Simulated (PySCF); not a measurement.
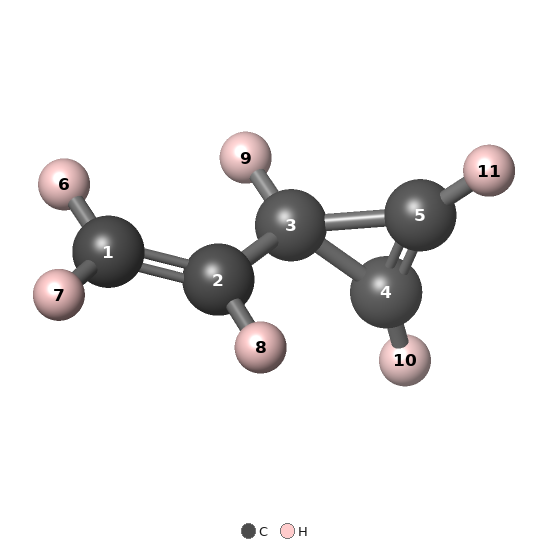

Atoms carry their numbers in the input. Computed geometry: PBE0-D3(BJ)/def2-SVP optimisation. No frequency run is at hand to confirm it as a minimum.

Which atoms are bonded, and how long are the bonds?

```tsv
bond	length (Å)	order
C1–C2	1.336	double
C1–H6	1.095	single
C1–H7	1.093	single
C2–C3	1.481	single
C2–H8	1.098	single
C3–C4	1.508	single
C3–C5	1.508	single
C3–H9	1.103	single
C4–C5	1.295	double
C4–H10	1.087	single
C5–H11	1.087	single
```

Time and hardware: the PBE0-D3(BJ)/def2-SVP geometry optimisation behind this (11 atoms in its input) took 15 s of wall time on one thread (processor not recorded).
